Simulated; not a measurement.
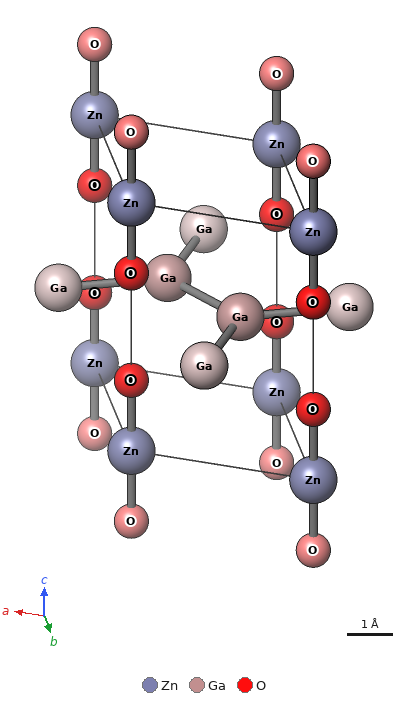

Figure 1. The structure (ball-and-stick view of the cell of the calculation, seen at an oblique angle; neighbours outside the cell are drawn fainter). Near neighbours in the crystal (not all of them lie inside the picture): Zn has 2 O at 1.77 Å; Ga has 3 Ga at 2.47 Å; O has 1 Zn at 1.77 Å.

# Single-point calculation, with input and output: ZnGa₂O₂

- system: ZnGa₂O₂ (P6/mmm, 5 atoms in the cell)
- method: DFT, PBE, plane waves, PAW

The structure was made by a generator, so it may or may not be a known phase.

Input file
```yaml
crystal:
  lattice:
    - [4.2830355027, 0.0, 0.0]
    - [-2.1415177513, 3.7092175506, 0.0]
    - [0.0, 0.0, 6.2349122155]
  atoms:
    - { symbol: Zn, position: [0.0, 0.0, 0.0] }
    - { symbol: Ga, position: [0.3333333333, 0.6666666667, 0.5] }
    - { symbol: Ga, position: [0.6666666667, 0.3333333333, 0.5] }
    - { symbol: O, position: [0.0, 0.0, 0.716160155] }
    - { symbol: O, position: [0.0, 0.0, 0.283839845] }
basis:
  ecutwfc: 420
kpoints:
  mp_grid: { grid: [12, 12, 6], kspacing: 0.3 }
hamiltonian:
  xc: pbe
scf:
  occupations: { method: gaussian, width: 0.1 }
  max_iter: 80
output:
  forces: true
  eigenvalues: true
  stress: true
```

Hardware: 1 thread of Intel Xeon @ 2.70GHz, 189 GiB of memory available, shared host.

Run as:
```bash
dft run input.yaml --threads 1 --pin off --max-ram 2560MiB --backend cpu --events-out ev --progress --plain --runs-dir out
```

Output
```
Error: invalid value for `kpoints.mp_grid.kspacing`: mutually exclusive with `grid` — set one or the other
```

Outcome

- outcome: refused by the program
- space group (tolerance 0.01 Å): P6/mmm (191)

Diagnosis

A setting was made wrong on purpose: a mesh with a zero or a mesh and a spacing (`kpoints.mp_grid.kspacing`). The program refused the input: “invalid value for `kpoints.mp_grid.kspacing`: mutually exclusive with `grid` — set one or the other”

Cost: the run behind this (5 atoms in its input) lasted 0.09 s of wall time on one thread of Intel Xeon at 2.7 GHz. The machine was shared, and the program was a development build.
